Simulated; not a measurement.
# A wrong correction and its price: Si_C in SiC

Si on a C site (Si_C) in SiC (F4̄3m), in a supercell of 54 atoms, by r²SCAN. The same total energies are turned into formation energies twice: with the image charges screened by the host's static dielectric constant, and with no image correction.

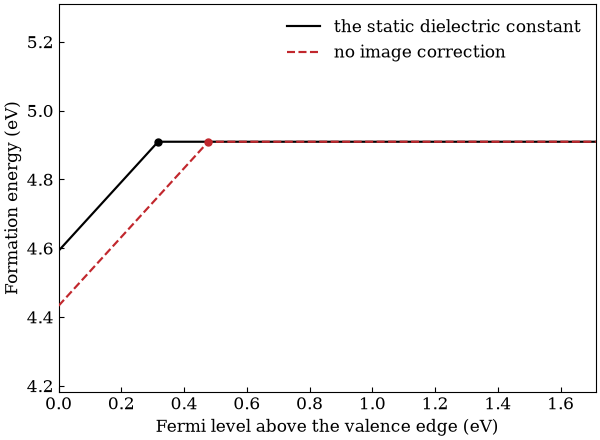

```
charge state  static dielectric constant (eV)  no image correction (eV)  difference (eV)
          +1                             4.59                      4.43            −0.16
           0                             4.91                      4.91             0.00
```

A very large dielectric constant was given, which removes the image correction; the state +1 shifts down by 0.16 eV, while the neutral one stays. ε(+1/0) moves from 0.32 to 0.48 eV above the valence edge. Energies are for the Fermi level at the valence edge, with pure elements as references.

Unless a measurement is named, the values are calculated.

Measured cost of this study's runs, whether or not they are used above, all on 4 threads of Arm Neoverse V1, shared host:

| run | level | formula | atoms | charge | k-mesh | cutoff | runs | wall time |
| --- | --- | --- | --- | --- | --- | --- | --- | --- |
| relaxation of atoms | r2SCAN | Si14C13 | 54 | -2 to +2 | 2×2×2 | 500 eV | 3 | 2 to 4.2 min each |
| relaxation of atoms | r2SCAN, spin-polarised | Si14C13 | 54 | -2 to +2 | 2×2×2 | 500 eV | 4 | 6.2 to 7.8 min each |
| relaxation of atoms | r2SCAN | SiC | 2 | 0 | 6×6×6 | 500 eV | 1 | 1.2 s |
| SCF, from a saved state | r2SCAN | Si14C13 | 54 | -2 to +2 | 2×2×2 | 500 eV | 9 | 22 to 40 s each |
| SCF and fields at the nuclei, from a saved state | r2SCAN, spin-polarised | Si14C13 | 54 | -2 to +2 | 2×2×2 | 500 eV | 4 | 52 to 61 s each |
| SCF and bands | r2SCAN | SiC | 2 | 0 | 6×6×6 | 500 eV | 1 | 1.8 s |
| place-levels (post-processing) | r2SCAN | Si14C13 | 54 | 0 | – | – | 1 | 0.83 s |
| place-levels (post-processing) (altered settings) | r2SCAN | Si14C13 | 54 | 0 | – | – | 1 | 0.79 s |

Each time is that of one step. Some steps read the files of earlier runs, which need not all be listed here.
